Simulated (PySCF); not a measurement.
```xyz
18
charge 0, multiplicity 1
C     1.7232   -1.0652    0.6238
C     0.5149   -0.3223    0.1007
C    -0.5180   -1.1427   -0.6670
C    -1.6353   -0.4342   -0.7151
C    -1.3678    0.8746    0.0139
C    -0.3330    1.6057   -0.8286
C     0.7825    0.8943   -0.7810
C    -0.4380    0.3421    1.1187
H     2.3660   -0.3932    1.1893
H     1.4137   -1.8787    1.2774
H     2.2978   -1.4823   -0.2010
H    -0.3041   -2.1030   -1.0958
H    -2.5663   -0.6689   -1.1956
H    -2.2417    1.4482    0.3097
H    -0.5397    2.5071   -1.3739
H     1.7198    1.0685   -1.2743
H     0.0381    1.1296    1.7028
H    -0.9207   -0.3734    1.7843
```

Work out the structure from the coordinates.

Formula C₈H₁₀. SMILES: `C[C@]12C=C[C@H](C=C1)C2`. Independent rings (smallest set): 2 of 5 members. Among its groups: alkene. The point group is Cs. Coordination, clear cases only: 3 C tetrahedral; 4 C trigonal planar.

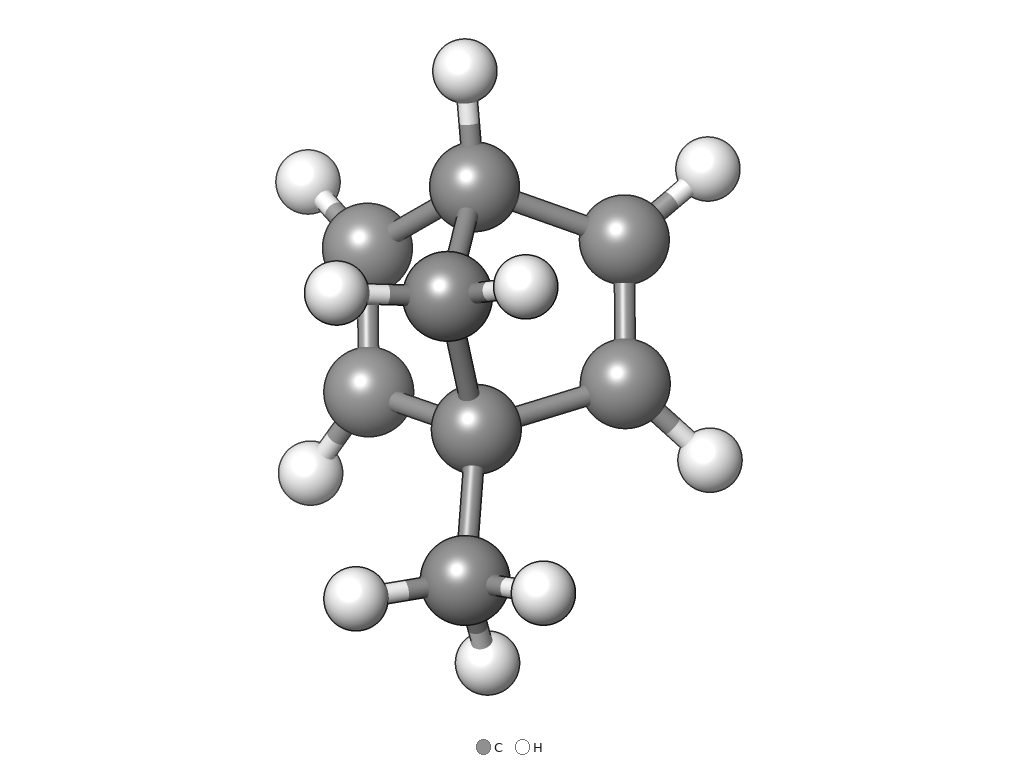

Figure drawn from computed geometries.

The TDDFT CAM-B3LYP/def2-SVPD run behind this (18 atoms in its input) took 54 s on one thread (processor not recorded).
